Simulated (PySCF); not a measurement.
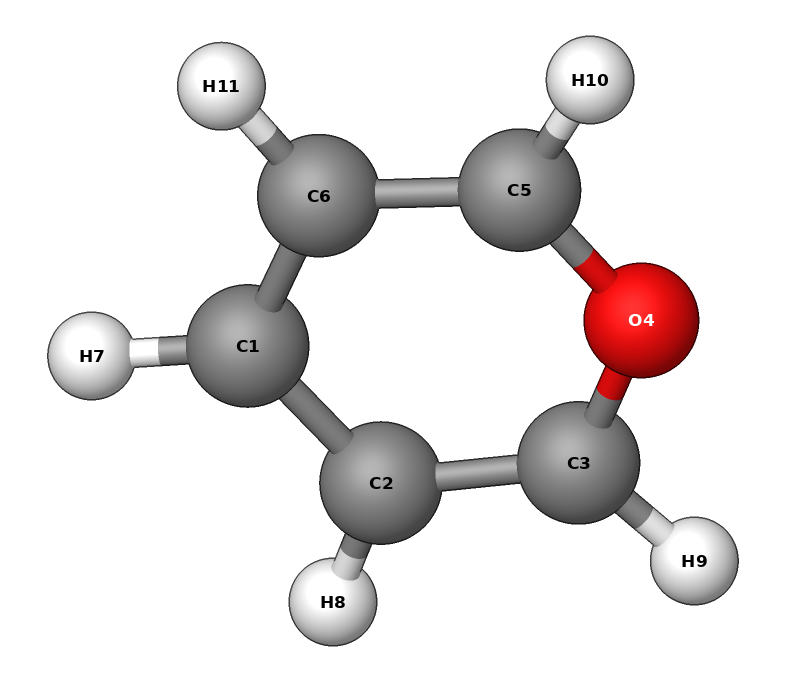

Every bond is drawn as one stick. The species has charge +1 and is a spin singlet. The computed structure is the end point of a GFN2-xTB optimisation. No frequency run is at hand to confirm it as a minimum. Computed with PBE0/pcSseg-1 (PySCF 2.14.0).

Which bond has the highest Mayer bond order?

Answer. C2–C3 and C5–C6, 1.48, at a length of 1.380 Å.

List the Mayer bond orders of C1–C2, C1–H7, C3–O4, C2–C3, C3–H9, C2–H8 (one bond of each equivalent set).

```
 bond  Mayer order  length (Å)
C1–C2         1.38       1.395
C1–H7         0.96       1.080
C3–O4         1.14       1.308
C2–C3         1.48       1.380
C3–H9         0.95       1.084
C2–H8         0.95       1.079
```

The PBE0/pcSseg-1 NMR shielding run behind this (11 atoms in its input) needed 9.2 s on one thread of Arm Neoverse V1, with a peak memory of 0.6 GiB. The host was shared with other jobs.
